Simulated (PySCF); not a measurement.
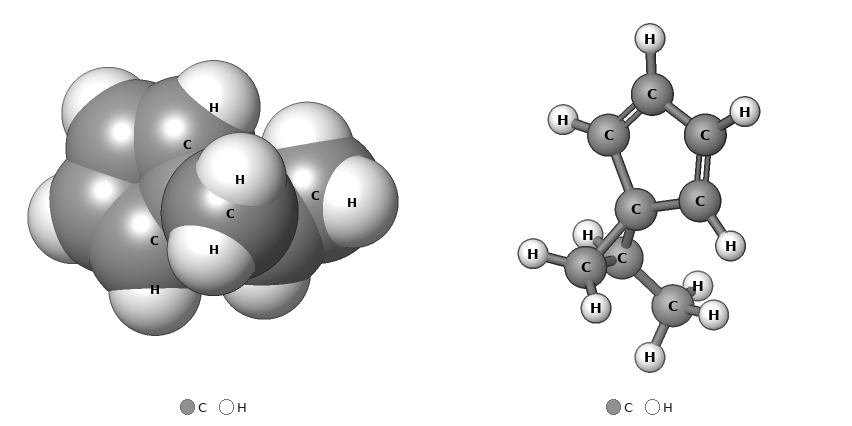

Both panels show the same species.

Geometry: a frame of a GFN2-xTB molecular-dynamics simulation, not a minimum.

Describe the molecule.

Formula C₈H₁₀. Its SMILES string is `C[C@H]1CC12C=CC=C2`. Independent rings (smallest set): 1 of 3 members, 1 of 5 members. Among its groups: alkene. Coordination, clear cases only: 1 C tetrahedral; 4 C trigonal planar.

Timing: the PBE0/pcSseg-1 NMR shielding run behind this (18 atoms in its input) needed 1.9 min of wall time on one thread (processor not recorded).
